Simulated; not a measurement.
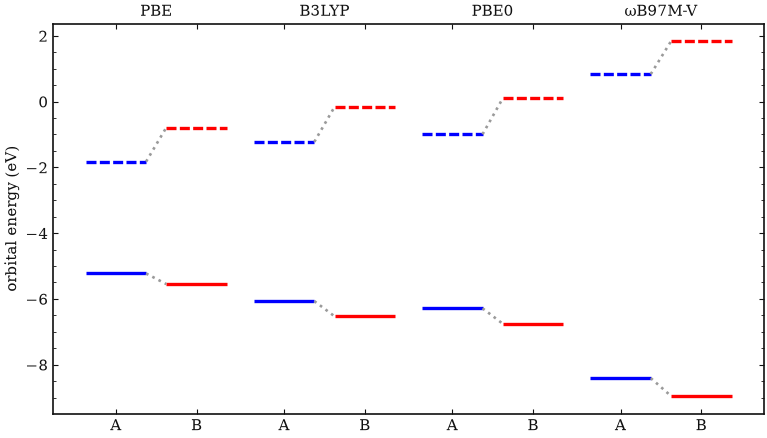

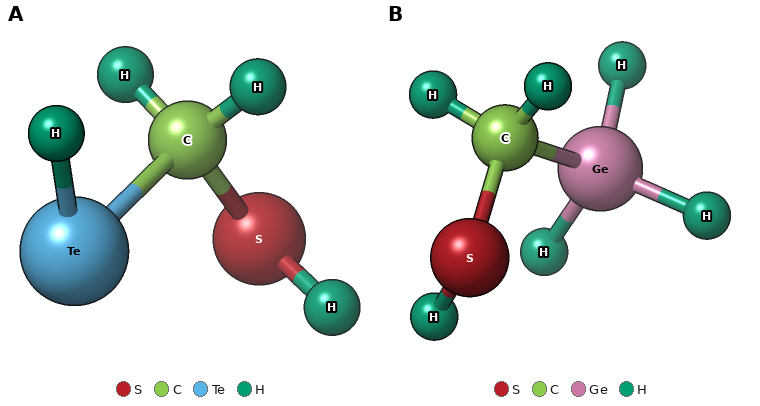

One change: A, CH₄STe (SMILES SC[TeH]), becomes B, CH₆GeS (SMILES S[CH2][GeH3]). TeH on C is replaced by GeH₃. HOMO (solid) and LUMO (dashed) computed in def2-TZVPP at PBE0-D4/def2-TZVP geometries, both minima by their frequencies, gas phase. Empty levels above zero depend strongly on the basis.

> What does the change do to HOMO and LUMO?

PBE: the HOMO falls by 0.32 eV, the LUMO rises by 1.04 eV, and the separation goes from 3.40 to 4.76 eV. B3LYP: the HOMO falls by 0.46 eV, the LUMO rises by 1.06 eV, and the separation goes from 4.84 to 6.37 eV. PBE0: the HOMO falls by 0.47 eV, the LUMO rises by 1.09 eV, and the separation goes from 5.29 to 6.85 eV. ωB97M-V: the HOMO falls by 0.54 eV, the LUMO rises by 1.00 eV, and the separation goes from 9.24 to 10.79 eV.

> Do the functionals agree on the effect?

They agree on the direction for both levels; the HOMO shift lies between −0.54 and −0.32 eV and the LUMO shift between 1.00 and 1.09 eV, while the separations themselves differ by up to 6.0 eV between functionals.

Note: core potentials past krypton; spin-orbit coupling is left out, and with Te it can shift these values.
